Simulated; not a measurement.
# CO on Sr(111): the work function

The potential energy of an electron, averaged over planes parallel to the surface, for a clean slab of Sr(111) and one with CO on its upper face (PBE). Zero is each slab's Fermi level.

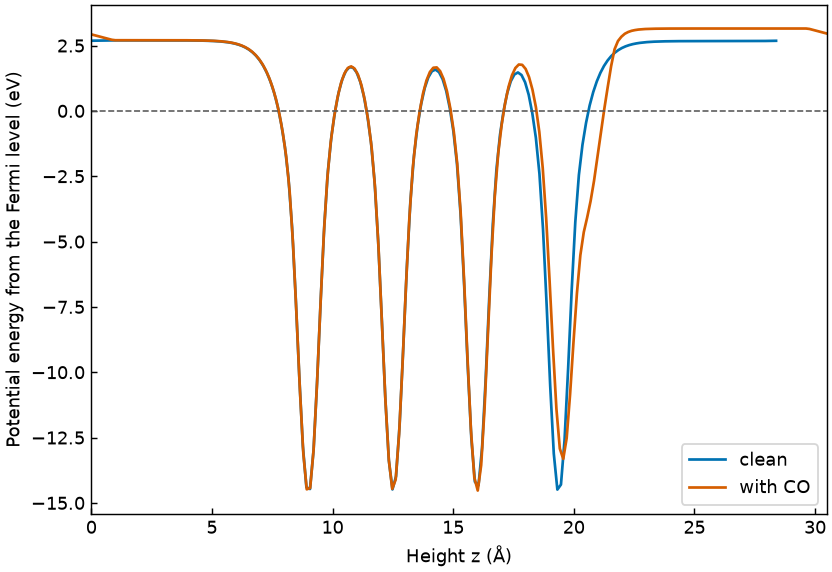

The layer holds 0.5 CO for each atom of the metal's top layer. CO raises the work function of the covered face from 2.67 to 3.15 eV; the bare lower face of the same slab stays at 2.70 eV. A rise means that the layer carries a dipole with its negative end outwards. The slopes at the cell's edges are the counter-step of the dipole correction.

Values given without a source come from calculations.

Wall times of the underlying runs (PBE, cutoff 420 eV), all on 4 threads of Intel Xeon 6975P-C (Granite Rapids), shared host:

| run | formula | atoms | k-mesh | wall time |
| --- | --- | --- | --- | --- |
| relaxation of atoms | Sr | 4 | 8×8×1 | 4.5 s |
| relaxation of atoms and DOS | Sr8CO | 20 | 4×4×1 | 6.6 min |
